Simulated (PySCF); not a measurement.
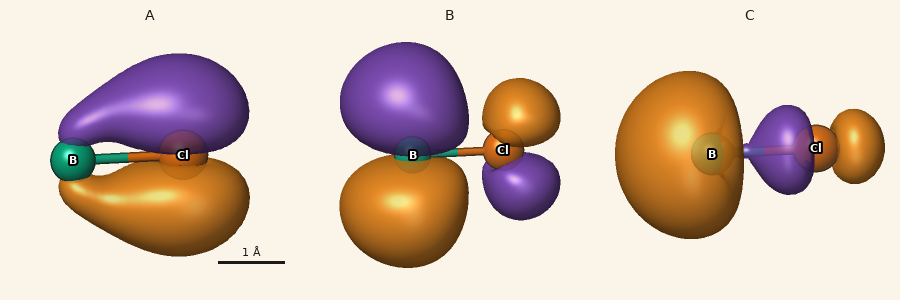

The picture shows: BCl. Three frontier orbitals, each drawn at the value that holds 80 % of its norm (orange and purple are the two phases), in no order; of a degenerate pair one member is drawn.

The calculation used PBE0/cc-pVDZ(-PP), non-relativistic Hamiltonian with scalar-relativistic core potentials where named, at a bond length of 1.737 Å (PySCF).

### Label each orbital by symmetry, say whether it is occupied, and order them by energy.

Orbital A: π, occupied, −10.89 eV; mainly on Cl (90 %).
Orbital C: σ, occupied, −7.45 eV; mainly on B (90 %).
Orbital B: π, empty, −1.83 eV; mainly on B (90 %).
